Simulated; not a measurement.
# Band structure of honeycomb BAs 4 layers

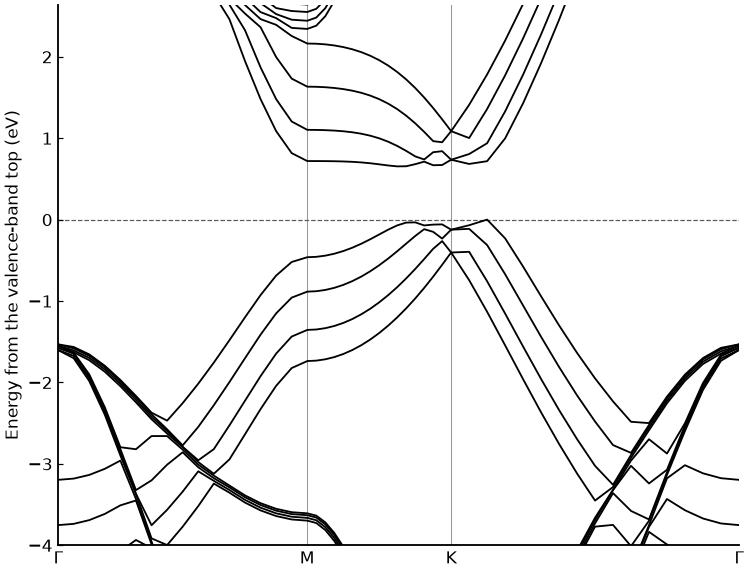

Honeycomb BAs 4 layers, with a = 3.370 Å in the plane. These bands were taken from a PBE calculation by the program (a plane-wave cutoff of 420 eV and 18 × 18 × 1 k-points). Zero is the top of the valence band.

On the lines shown, the highest filled state is between K and Γ (about 12 % of the way from K), the lowest empty one between K and M (about 37 % of the way from K). That makes an indirect gap of 0.65 eV. Vertical transitions start at 0.69 eV, between K and M (about 31 % of the way from K). Gaps from PBE tend to fall short of measured ones, often by a third or more. Spin–orbit coupling isn't included.

Cost of the run (SCF, bands and DOS, PBE-D3(BJ), BAs, 8 atoms, k-mesh 18×18×1, cutoff 420 eV): 48 s of wall time on 2 threads of Arm Neoverse V1, shared host.
